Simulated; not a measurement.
Geometry relaxation of C$_{2}$H$_{5}$Si

C$_{2}$H$_{5}$Si, multiplicity 2, computed with wB97X-V/def2-SVP, UKS.

Figures and captions count atoms from 1; the log counts them from 0 in places.

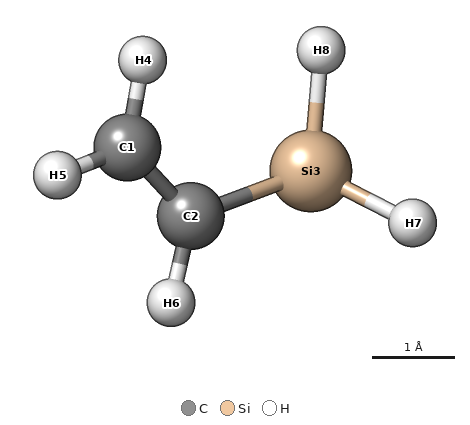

**Figure 1.** The structure as given in the input (ball-and-stick view, seen at a tilt; atoms are numbered from 1 in the order of the input). Bond lengths as drawn: C–C 1.33 Å, C–H 1.09 Å, C–Si 1.86 Å and H–Si 1.49 Å.

**Key numbers**

- outcome: converged
- total energy: −368.407551 hartree
- basis functions: 71
- largest force: 0.006 eV/Å
- ⟨S²⟩: 0.763
- SCF solution under orbital rotations: stable
- dipole moment: 0.70 D
- hardware: 1 thread of Arm Neoverse V1, 112 GiB of memory available, shared host
- wall time: 100 s
- peak memory: 0.27 GiB

**Input file**
```yaml
crystal:
  periodic: [false, false, false]
  atoms:
    - {symbol: C, position_ang: [-0.713700, 0.870200, -1.048300]}
    - {symbol: C, position_ang: [-0.071300, 0.712500, 0.105600]}
    - {symbol: Si, position_ang: [0.560600, -0.932000, 0.700100]}
    - {symbol: H, position_ang: [-0.905700, 0.033000, -1.713900]}
    - {symbol: H, position_ang: [-1.076700, 1.838600, -1.381500]}
    - {symbol: H, position_ang: [0.089400, 1.592000, 0.727600]}
    - {symbol: H, position_ang: [2.035800, -0.893900, 0.893800]}
    - {symbol: H, position_ang: [0.223400, -1.972400, -0.307300]}
basis:
  gaussian:
    orbitals: def2-SVP
magnetization:
  spin_polarized: true
  initial_magnetization: 1
hamiltonian:
  xc: {name: wB97X-V}
relax: {}
```

Run as:
```bash
dft run in.yaml --threads 1 --pin off --max-ram 3480MiB --events-out events.jsonl --progress --plain --runs-dir runs
```

**What the program printed**
```
The last accepted step is kept in runs//last_step.txt (removed where the run ends without a failure and the disk answers)
Functional definition: wB97X-V
  name "wB97X-V"
  parameter omega = 0.3/bohr
  parameter cx = 0.167
  parameter cx1 = 0.603
  parameter cx2 = 1.194
  parameter css0 = 0.556
  parameter css1 = -0.257
  parameter cos0 = 1.219
  parameter cos1 = -1.850
  parameter b = 6.0
  parameter c = 0.01
  exchange = spin_sum(e_x_unif_sr(omega)*poly(b97_u_x, 1 - cx, cx1, cx2)) + cx*exact_x_sr(omega) + exact_x_lr(omega)
  correlation = spin_sum(e_c_pw_same_spin*poly(b97_u_same, css0, css1))
      + integral(e_c_pw_opposite_spin*poly(b97_u_opposite, cos0, cos1)) + vv10(b, c)
781 factors; integrals over basis functions are off by at most 3.1e-4 eV
284 factors; integrals over basis functions are off by at most 4.9e-7 eV
mean field evaluation 1: about -10021.6573 eV, gradient 2.2e1 eV
mean field evaluation 2: about -10022.9605 eV, gradient 1.8e1 eV
mean field evaluation 4: about -10024.8007 eV, gradient 6.1e-1 eV
mean field evaluation 8: about -10024.8285 eV, gradient 4.8e-2 eV
mean field evaluation 16: about -10024.8286 eV, gradient 1.3e-4 eV
mean field -10024.82864172 eV, -368.4056575101 hartree, gradient 5.6e-5 eV, S^2 0.756721; 0 other end points of the search recorded, 0 dependent functions left out
the calculation of the forces begins
reference -10024.82864064 eV, -368.4056574705 hartree; 16, 15 occupied and 55, 56 virtual orbitals, 781 factors
relax step   1: F+E_penalty+E_count = -10024.82864172 eV  Δ(F+E_penalty+E_count) = +0.000e0 eV  max|allowed force component| = 4.932e-1 eV/Å  Δτ_max = 0.0000 Å  (31 SCF iters, accepted)
these checks for a lower state are left out or cut short: starts, cluster_reference, orbital_swaps, neighbouring_geometries, increment
781 factors; integrals over basis functions are off by at most 3.2e-4 eV
284 factors; integrals over basis functions are off by at most 5.1e-7 eV
mean field -10024.85398582 eV, -368.4065888889 hartree, gradient 2.3e-5 eV, S^2 0.758940; 0 other end points of the search recorded, 0 dependent functions left out
the calculation of the forces begins
reference -10024.85398473 eV, -368.4065888486 hartree; 16, 15 occupied and 55, 56 virtual orbitals, 781 factors
relax step   2: F+E_penalty+E_count = -10024.85398582 eV  Δ(F+E_penalty+E_count) = -2.534e-2 eV  max|allowed force component| = 1.296e-1 eV/Å  Δτ_max = 0.0853 Å  (36 SCF iters, accepted)
these checks for a lower state are left out or cut short: starts, cluster_reference, orbital_swaps, neighbouring_geometries, increment
781 factors; integrals over basis functions are off by at most 3.3e-4 eV
284 factors; integrals over basis functions are off by at most 5.1e-7 eV
mean field -10024.86289523 eV, -368.4069163035 hartree, gradient 6.3e-5 eV, S^2 0.760373; 0 other end points of the search recorded, 0 dependent functions left out
the calculation of the forces begins
reference -10024.86289413 eV, -368.4069162630 hartree; 16, 15 occupied and 55, 56 virtual orbitals, 781 factors
relax step   3: F+E_penalty+E_count = -10024.86289523 eV  Δ(F+E_penalty+E_count) = -8.909e-3 eV  max|allowed force component| = 1.891e-1 eV/Å  Δτ_max = 0.0794 Å  (32 SCF iters, accepted)
these checks for a lower state are left out or cut short: starts, cluster_reference, orbital_swaps, neighbouring_geometries, increment
781 factors; integrals over basis functions are off by at most 3.2e-4 eV
284 factors; integrals over basis functions are off by at most 4.9e-7 eV
mean field evaluation 32: about -10024.5679 eV, gradient 5.4e0 eV
mean field -10024.84899671 eV, -368.4064055422 hartree, gradient 1.5e-5 eV, S^2 0.762368; 0 other end points of the search recorded, 0 dependent functions left out
the calculation of the forces begins
reference -10024.84899560 eV, -368.4064055014 hartree; 16, 15 occupied and 55, 56 virtual orbitals, 781 factors
relax step   4: F+E_penalty+E_count = -10024.84899671 eV  Δ(F+E_penalty+E_count) = +1.390e-2 eV  max|allowed force component| = 2.817e-1 eV/Å  Δτ_max = 0.1999 Å  (36 SCF iters, rejected (line search))
these checks for a lower state are left out or cut short: starts, cluster_reference, orbital_swaps, neighbouring_geometries, increment
781 factors; integrals over basis functions are off by at most 3.2e-4 eV
284 factors; integrals over basis functions are off by at most 5.0e-7 eV
mean field -10024.87547009 eV, -368.4073784212 hartree, gradient 1.5e-5 eV, S^2 0.762194; 0 other end points of the search recorded, 0 dependent functions left out
the calculation of the forces begins
reference -10024.87546899 eV, -368.4073783806 hartree; 16, 15 occupied and 55, 56 virtual orbitals, 781 factors
relax step   5: F+E_penalty+E_count = -10024.87547009 eV  Δ(F+E_penalty+E_count) = -1.257e-2 eV  max|allowed force component| = 7.785e-2 eV/Å  Δτ_max = 0.0998 Å  (37 SCF iters, accepted)
these checks for a lower state are left out or cut short: starts, cluster_reference, orbital_swaps, neighbouring_geometries, increment
781 factors; integrals over basis functions are off by at most 3.2e-4 eV
284 factors; integrals over basis functions are off by at most 4.9e-7 eV
mean field -10024.87972516 eV, -368.4075347920 hartree, gradient 8.9e-5 eV, S^2 0.763209; 0 other end points of the search recorded, 0 dependent functions left out
the calculation of the forces begins
reference -10024.87972405 eV, -368.4075347512 hartree; 16, 15 occupied and 55, 56 virtual orbitals, 781 factors
relax step   6: F+E_penalty+E_count = -10024.87972516 eV  Δ(F+E_penalty+E_count) = -4.255e-3 eV  max|allowed force component| = 2.767e-2 eV/Å  Δτ_max = 0.0814 Å  (30 SCF iters, accepted)
these checks for a lower state are left out or cut short: starts, cluster_reference, orbital_swaps, neighbouring_geometries, increment
781 factors; integrals over basis functions are off by at most 3.2e-4 eV
284 factors; integrals over basis functions are off by at most 4.9e-7 eV
mean field -10024.87929557 eV, -368.4075190049 hartree, gradient 4.4e-5 eV, S^2 0.763684; 0 other end points of the search recorded, 0 dependent functions left out
the calculation of the forces begins
reference -10024.87929446 eV, -368.4075189641 hartree; 16, 15 occupied and 55, 56 virtual orbitals, 781 factors
relax step   7: F+E_penalty+E_count = -10024.87929557 eV  Δ(F+E_penalty+E_count) = +4.296e-4 eV  max|allowed force component| = 6.218e-2 eV/Å  Δτ_max = 0.0447 Å  (31 SCF iters, rejected (line search))
these checks for a lower state are left out or cut short: starts, cluster_reference, orbital_swaps, neighbouring_geometries, increment
781 factors; integrals over basis functions are off by at most 3.2e-4 eV
284 factors; integrals over basis functions are off by at most 4.9e-7 eV
mean field -10024.88016816 eV, -368.4075510719 hartree, gradient 4.6e-5 eV, S^2 0.763400; 0 other end points of the search recorded, 0 dependent functions left out
the calculation of the forces begins
reference -10024.88016705 eV, -368.4075510311 hartree; 16, 15 occupied and 55, 56 virtual orbitals, 781 factors
relax step   8: F+E_penalty+E_count = -10024.88016816 eV  Δ(F+E_penalty+E_count) = -4.430e-4 eV  max|allowed force component| = 4.591e-3 eV/Å  Δτ_max = 0.0220 Å  (32 SCF iters, accepted)
781 factors; integrals over basis functions are off by at most 3.2e-4 eV
284 factors; integrals over basis functions are off by at most 4.9e-7 eV
mean field evaluation 64: about -10022.6396 eV, gradient 1.9e1 eV
```

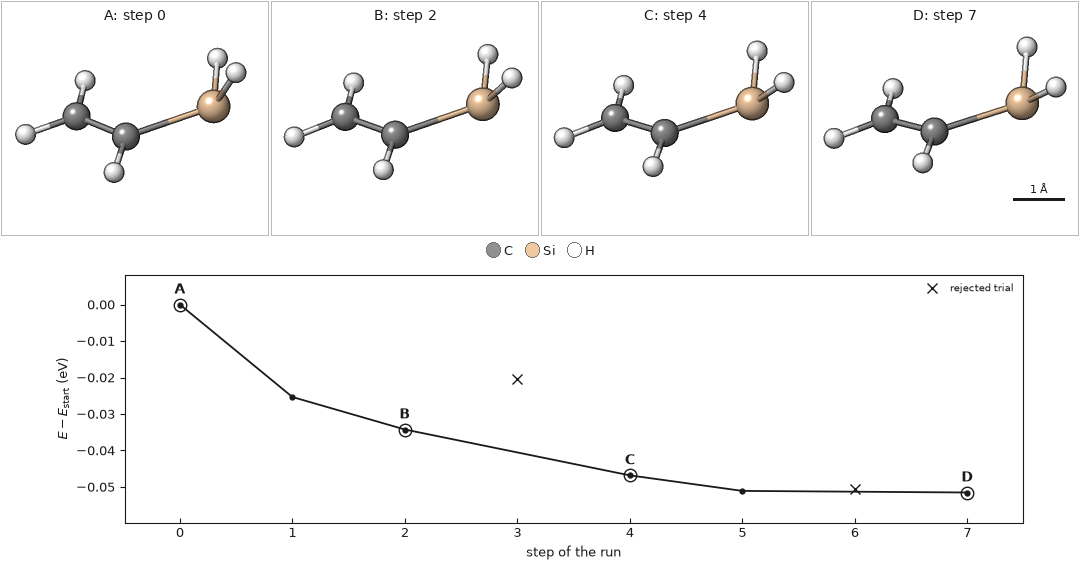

**Figure 2.** Frames of the relaxation (ball-and-stick view, seen at a tilt) above the curves, on which the letters mark them (the first geometry is step 0 here and step 1 in the log).

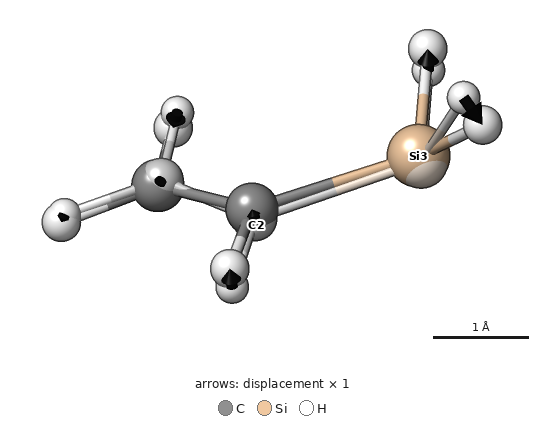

**Figure 3.** Start (faint) and end (solid) with the displacements as black arrows, at true length (ball-and-stick view, seen at a tilt). The two geometries are laid on each other by the best rigid fit. H7 moves most after the best rigid fit: 0.35 Å. By element the largest moves are H 0.35 Å, C 0.11 Å, Si 0.08 Å. Among the contacts that change: C1–C2 1.330 → 1.346 Å, C1–H4 1.087 → 1.098 Å, Si3–H7 1.488 → 1.493 Å. Among the angles that change: C2–Si3–H8 109.0° → 111.7°, H7–Si3–H8 109.3° → 111.9°. Over 7 geometry steps the energy falls by 0.052 eV. The largest force component goes from 0.49 to 0.0046 eV/Å. The line search rejected the trial steps at points 3, 6 (counted from 0) and went back. (Atoms are counted from 1 in the order of the input.)

```
mean field -10024.88016816 eV, -368.4075510719 hartree, gradient 4.6e-5 eV, S^2 0.763400; 1 other end points of the search recorded, 0 dependent functions left out
the calculation of the forces begins
reference -10024.88016705 eV, -368.4075510311 hartree; 16, 15 occupied and 55, 56 virtual orbitals, 781 factors
Total energy: -10024.88016705 eV, -368.4075510311 hartree
Atom 0 at    -0.795669     0.890306    -1.047788 Å, force     0.001201     0.001271     0.000957 eV/Å
Atom 1 at    -0.001742     0.705993     0.023184 Å, force    -0.003345     0.004591     0.002374 eV/Å
Atom 2 at     0.559384    -0.956531     0.626691 Å, force     0.000168     0.000088     0.003345 eV/Å
Atom 3 at    -1.129096     0.052367    -1.673557 Å, force    -0.001005    -0.002427     0.001376 eV/Å
Atom 4 at    -1.141060     1.887169    -1.348569 Å, force     0.001268    -0.000140    -0.000935 eV/Å
Atom 5 at     0.282577     1.591636     0.609829 Å, force     0.000081    -0.002125    -0.003598 eV/Å
Atom 6 at     1.927766    -0.923841     1.223516 Å, force    -0.002346    -0.003728    -0.002602 eV/Å
Atom 7 at     0.439640    -1.999100    -0.437205 Å, force     0.003979     0.002469    -0.000917 eV/Å
Dipole moment:    -0.060086     0.115229    -0.065288 e Å
```

**Trajectory as extended XYZ (Å, eV, eV/Å), 8 frames, from step=1 to step=8**
```
8
Properties=species:S:1:pos:R:3:forces:R:3 step=1 energy=-10024.82864
C    -0.7137    0.8702   -1.0483   -0.2802   0.0138  -0.3248
C    -0.0713    0.7125    0.1056    0.3104  -0.2208   0.4932
Si    0.5606   -0.9320    0.7001    0.0530   0.0319  -0.0964
H    -0.9057    0.0330   -1.7139   -0.0952  -0.3076  -0.2535
H    -1.0767    1.8386   -1.3815   -0.1113   0.3672  -0.1194
H     0.0894    1.5920    0.7276    0.0673   0.3015   0.2036
H     2.0358   -0.8939    0.8938    0.1303  -0.0193   0.1810
H     0.2234   -1.9724   -0.3073   -0.0743  -0.1668  -0.0836
8
Properties=species:S:1:pos:R:3:forces:R:3 step=2 energy=-10024.85399
C    -0.7501    0.8765   -1.0470    0.1166   0.0481  -0.1296
C    -0.0627    0.7157    0.0941    0.0814  -0.1250   0.0601
Si    0.5834   -0.9357    0.6690   -0.0317   0.0267   0.0457
H    -0.9514    0.0379   -1.7221   -0.0687  -0.0754  -0.0280
H    -1.0826    1.8622   -1.3902   -0.1293   0.0512   0.0495
H     0.1132    1.5995    0.7196    0.0608   0.0726   0.0229
H     2.0498   -0.9081    0.9767   -0.0873  -0.0030   0.0062
H     0.2422   -2.0000   -0.3239    0.0581   0.0048  -0.0268
8
Properties=species:S:1:pos:R:3:forces:R:3 step=3 energy=-10024.86290
C    -0.7416    0.8845   -1.0629   -0.1891   0.0165   0.1351
C    -0.0403    0.7186    0.0751    0.0830  -0.0412  -0.1548
Si    0.5798   -0.9408    0.6593    0.0348   0.0527   0.0153
H    -0.9939    0.0384   -1.7199    0.0728   0.0802   0.0432
H    -1.1299    1.8684   -1.3701    0.0977  -0.1135   0.0223
H     0.1572    1.6064    0.6955    0.0031  -0.0460  -0.0393
H     2.0310   -0.9237    1.0522   -0.1742  -0.0051  -0.0399
H     0.2795   -2.0037   -0.3531    0.0720   0.0564   0.0182
8
Properties=species:S:1:pos:R:3:forces:R:3 step=4 energy=-10024.84900 accepted=F
C    -0.7853    0.8803   -1.0368   -0.0317  -0.0045  -0.2684
C     0.0240    0.6907    0.0152   -0.2509   0.1233   0.2817
Si    0.5181   -0.9728    0.6525    0.2534   0.0849  -0.2622
H    -1.0957    0.0454   -1.6759   -0.1308  -0.0347   0.0004
H    -1.1474    1.8739   -1.3214    0.0307   0.0686  -0.0774
H     0.3028    1.5762    0.6013    0.0373   0.0369   0.0675
H     1.9006   -0.8649    1.1919    0.1178  -0.1982   0.1675
H     0.4246   -1.9808   -0.4507   -0.0258  -0.0763   0.0909
8
Properties=species:S:1:pos:R:3:forces:R:3 step=5 energy=-10024.87547
C    -0.7683    0.8865   -1.0547   -0.0778  -0.0014   0.0327
C    -0.0169    0.7153    0.0483    0.0412  -0.0125  -0.0258
Si    0.5723   -0.9452    0.6383   -0.0167   0.0334   0.0597
H    -1.0505    0.0404   -1.6959    0.0104   0.0364  -0.0045
H    -1.1413    1.8740   -1.3584    0.0323  -0.0396   0.0043
H     0.2176    1.6014    0.6564    0.0120  -0.0139  -0.0210
H     1.9820   -0.9258    1.1390   -0.0492  -0.0107  -0.0271
H     0.3470   -1.9986   -0.3971    0.0479   0.0082  -0.0183
8
Properties=species:S:1:pos:R:3:forces:R:3 step=6 energy=-10024.87973
C    -0.7911    0.8893   -1.0493    0.0037  -0.0085   0.0010
C    -0.0024    0.7055    0.0257   -0.0218  -0.0004  -0.0053
Si    0.5625   -0.9558    0.6321   -0.0154   0.0277  -0.0201
H    -1.1127    0.0535   -1.6844   -0.0060  -0.0027   0.0132
H    -1.1435    1.8856   -1.3439    0.0073  -0.0022  -0.0102
H     0.2693    1.5931    0.6146    0.0138  -0.0002   0.0182
H     1.9394   -0.9226    1.2083    0.0027  -0.0119  -0.0001
H     0.4202   -2.0005   -0.4270    0.0158  -0.0016   0.0034
8
Properties=species:S:1:pos:R:3:forces:R:3 step=7 energy=-10024.87930 accepted=F
C    -0.8002    0.8919   -1.0477   -0.0213   0.0305  -0.0048
C     0.0003    0.7092    0.0181    0.0318  -0.0622   0.0326
Si    0.5615   -0.9556    0.6161   -0.0199  -0.0265   0.0487
H    -1.1507    0.0517   -1.6610    0.0273   0.0033  -0.0161
H    -1.1372    1.8897   -1.3535   -0.0225   0.0038   0.0037
H     0.2920    1.5912    0.6066    0.0071   0.0115  -0.0373
H     1.9164   -0.9282    1.2441   -0.0073   0.0108  -0.0231
H     0.4596   -2.0021   -0.4465    0.0048   0.0288  -0.0036
8
Properties=species:S:1:pos:R:3:forces:R:3 step=8 energy=-10024.88017
C    -0.7957    0.8903   -1.0478    0.0012   0.0013   0.0010
C    -0.0017    0.7060    0.0232   -0.0033   0.0046   0.0024
Si    0.5594   -0.9565    0.6267    0.0002   0.0001   0.0033
H    -1.1291    0.0524   -1.6736   -0.0010  -0.0024   0.0014
H    -1.1411    1.8872   -1.3486    0.0013  -0.0001  -0.0009
H     0.2826    1.5916    0.6098    0.0001  -0.0021  -0.0036
H     1.9278   -0.9238    1.2235   -0.0023  -0.0037  -0.0026
H     0.4396   -1.9991   -0.4372    0.0040   0.0025  -0.0009
```
